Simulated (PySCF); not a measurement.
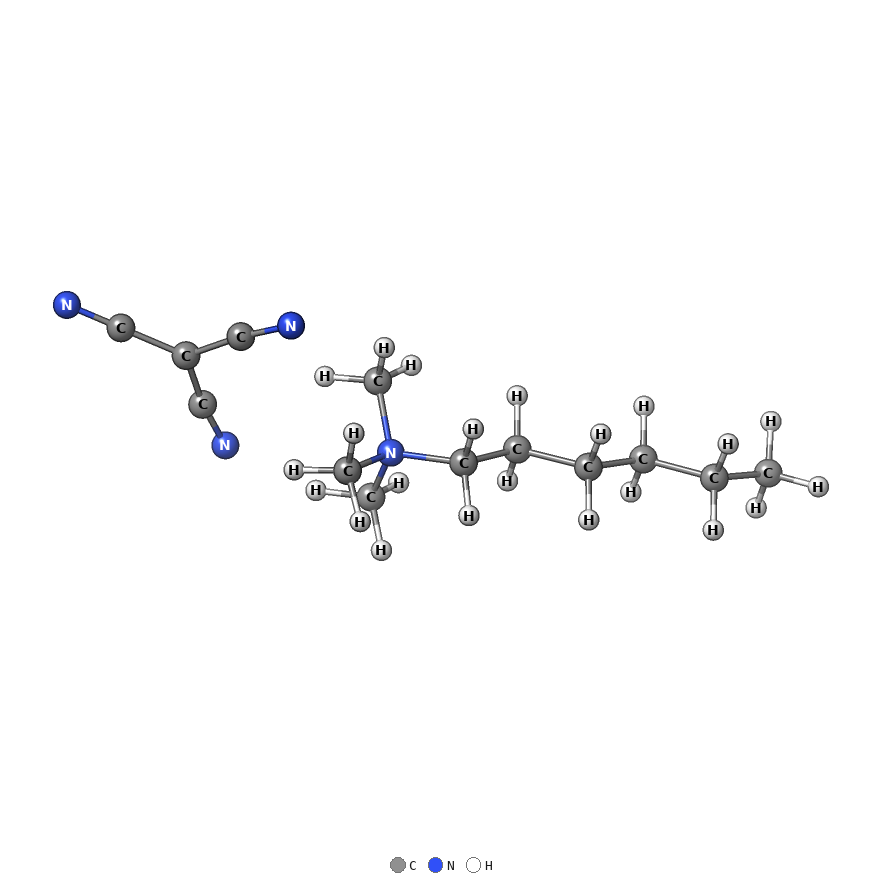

Computed geometry: GFN2-xTB optimisation. No frequency run is at hand to confirm it as a minimum. Level of theory: ωB97X-D/6-31G*, gas phase (PySCF 2.14.0). Excitations: vertical, Tamm–Dancoff approximation.

Computed properties:

The species is C₁₃H₂₂N₄.
- dipole moment: 16.95 D
- HOMO energy (Kohn–Sham orbital): −6.89 eV
- LUMO energy (Kohn–Sham orbital): 2.21 eV
- HOMO–LUMO gap: 9.11 eV
- mean static polarisability: 153.5 bohr³
- lowest vertical singlet excitation: 4.22 eV
- its oscillator strength: 0.000
- brightest of the 5 lowest singlets: 6.54 eV
- its oscillator strength: 0.17

Timing: the PySCF run behind this (39 atoms in its input) took 42 s of wall time on one thread of Intel Xeon 6975P-C, with a peak memory of 0.6 GiB. The host was shared with other jobs, which can slow a run.
